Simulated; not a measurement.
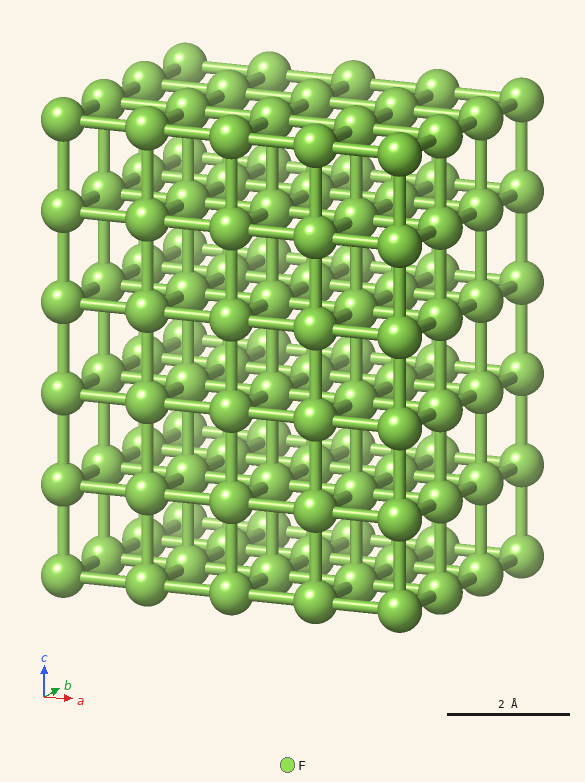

*The structure as given in the input (ball-and-stick view of the cell of the calculation, repeated 4 × 3 × 5, seen at an oblique angle). An atom can appear more than once, as a periodic image.*

Near neighbours in the periodic cell (some may lie outside the picture): F has 6 F at 1.54 Å.

Single-point calculation of F

- system: F (1 atom in the cell)
- method: DFT, LDA, plane waves, PAW

Input
```yaml
crystal:
  lattice:
    - [1.5356918296, 0.0, 0.0]
    - [0.0, 1.5356918296, 0.0]
    - [0.0, 0.0, 1.5356918296]
  atoms:
    - { symbol: F, position: [0.0, 0.0, 0.0] }
kpoints:
  mp_grid: { grid: [17, 17, 17] }
  band_path:
    path:
      - [0.0, 0.0, 0.0]
      - [0.0, 0.5, 0.0]
      - [0.5, 0.5, 0.0]
      - [0.0, 0.0, 0.0]
      - [0.5, 0.5, 0.5]
      - [0.0, 0.5, 0.0]
      - [0.5, 0.5, 0.5]
      - [0.5, 0.5, 0.0]
    npoints: 8
scf:
  occupations: { method: fermi_dirac, width: 0.08 }
  max_iter: 60
hamiltonian:
  xc: lda
  pseudopotentials: { kind: paw }
output:
  forces: true
  stress: true
  eigenvalues: true
  populations: true
basis:
  ecutwfc: "30 meV"
```

Launched with:
```bash
dft run input.yaml --threads 1 --pin off --max-ram 2048MiB --backend cpu --events-out ev --progress --plain --runs-dir out
```

What the program printed
```
Error: inconsistent input (basis.ecutwfc, kpoints): the smallest per-k basis holds n_pw = 0 plane waves (k-point 1, counted from 0 among those solved) but the deck needs at least 5 band(s) per channel, and no run solves more bands than the smallest per-k basis has plane waves; raise basis.ecutwfc until the smallest per-k basis, which caps the automatic band count, holds at least 5 plane waves
```

Outcome

| quantity | value |
| --- | --- |
| outcome | refused by the program |
| space group (tolerance 0.01 Å) | Pm-3m (221) |
| hardware | 1 thread of Intel Xeon (Granite Rapids), 32 GiB of memory available, shared host |

What went wrong

A setting was made wrong on purpose: a cutoff in the wrong unit (`basis.ecutwfc`). The program refused the input: “inconsistent input (basis.ecutwfc, kpoints): the smallest per-k basis holds n_pw = 0 plane waves (k-point 1, counted from 0 among those solved) but the deck needs at least 5 band(s) per channel, and no run solves more bands than the smallest per-k basis has plane waves …”

The run behind this lasted 0.05 s of wall time on one thread of Intel Xeon 6975P-C (Granite Rapids). The machine was shared, and the program was a development build.
